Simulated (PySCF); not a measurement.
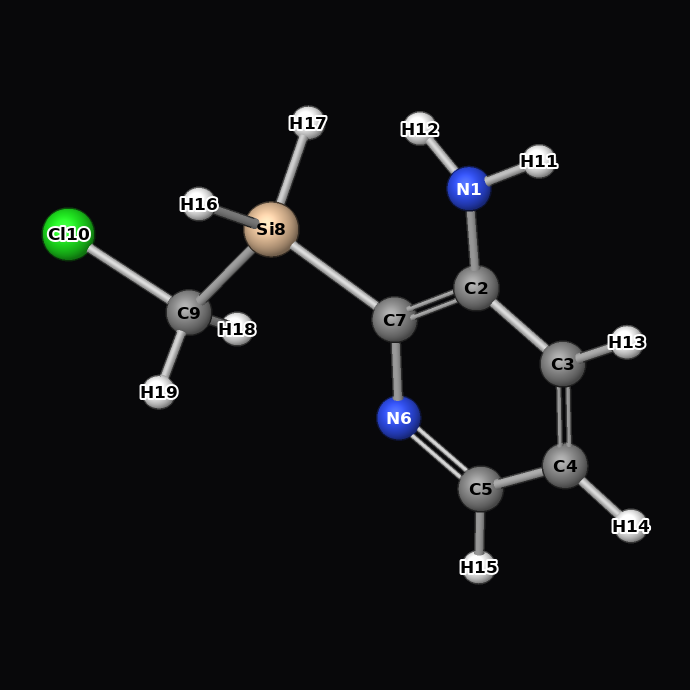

The questions are on Hirshfeld charges. Computed geometry: GFN2-xTB optimisation. No frequency run is at hand to confirm it as a minimum. Level of theory: PBE0/pcSseg-1, gas phase (PySCF 2.14.0).

List the Hirshfeld charges.

```
atom  value (e)
  N1      −0.18
  C2       0.05
  C3      −0.06
  C4      −0.05
  C5      −0.01
  N6      −0.14
  C7      −0.06
 Si8       0.31
  C9      −0.13
Cl10      −0.08
 H11       0.14
 H12       0.13
 H13       0.05
 H14       0.06
 H15       0.05
 H16      −0.08
 H17      −0.08
 H18       0.05
 H19       0.05
```

The geometry is semi-empirical. Around Si such bond lengths and angles can be off by a tenth of an ångström or more and by several degrees, and values that hang on the shape move with them.

The PBE0/pcSseg-1 NMR shielding run behind this (19 atoms in its input) took 94 s on one thread of Arm Neoverse N1, with a peak memory of 0.96 GiB. The host was shared with other jobs, which can slow a run.
